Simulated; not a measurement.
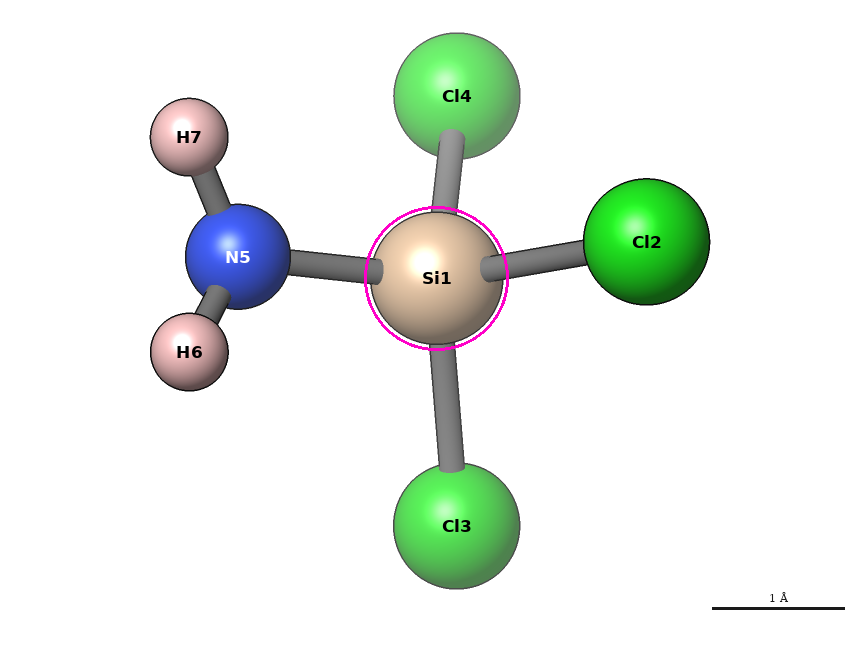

Orthographic view. Depth is shown by fading: the farther an atom, the more it takes the colour of the background. The geometry was computed by an optimisation with PBE0-D4/def2-TZVP.

**Name the neighbours of the circled atom.**

The circled atom is Si1; it is bonded to Cl2, Cl3, Cl4, N5.

**Which atom is farthest from the viewer?**

Cl4, 1.8 Å behind the mean position.

**Of Si1 and Cl2, which is nearer the viewer?**

Cl2; the bond to Si1 points away from the viewer, so it looks shorter than its 2.04 Å.

Time and hardware: the PBE0-D4/def2-TZVP relaxation behind this needed 18 s of wall time on one NVIDIA H100 GPU, with 4 threads of AMD EPYC 7R13. Shared host and GPU; development build.
